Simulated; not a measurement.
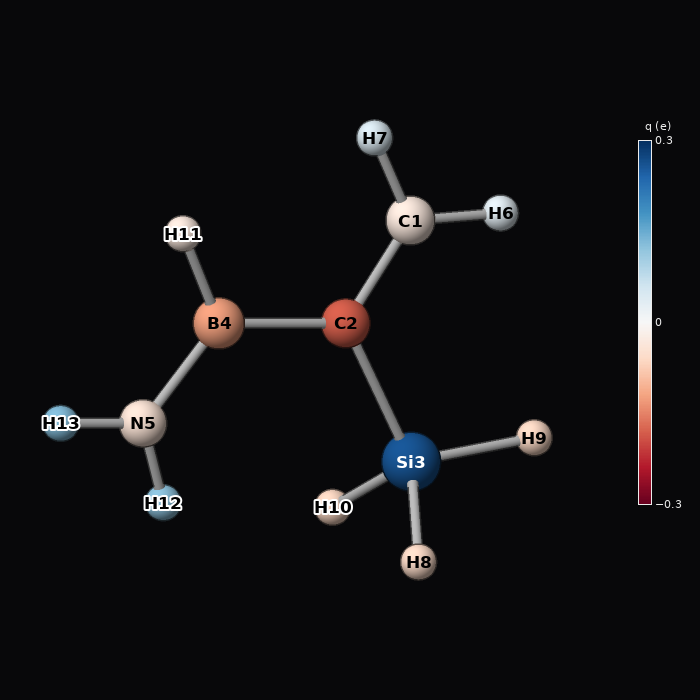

Atoms are coloured by their Mulliken charges. The geometry was computed by an optimisation with PBE-D4/def2-SVP. No frequency run is at hand to confirm it as a minimum. Properties computed with RKS PBE-D4/def2-SVP.

Give the Mulliken charges atom by atom.

| atom | value (e) |
| --- | --- |
| C1 | −0.03 |
| C2 | −0.18 |
| Si3 | 0.26 |
| B4 | −0.12 |
| N5 | −0.04 |
| H6 | 0.03 |
| H7 | 0.04 |
| H8 | −0.06 |
| H9 | −0.06 |
| H10 | −0.06 |
| H11 | −0.03 |
| H12 | 0.12 |
| H13 | 0.13 |

Mulliken values depend strongly on the basis set and can even reverse the polarity of a bond.

Run time: the run behind this (13 atoms in its input) took 16 s of wall time on 4 threads of Arm Neoverse V1. The host was shared, and the program was a development build.
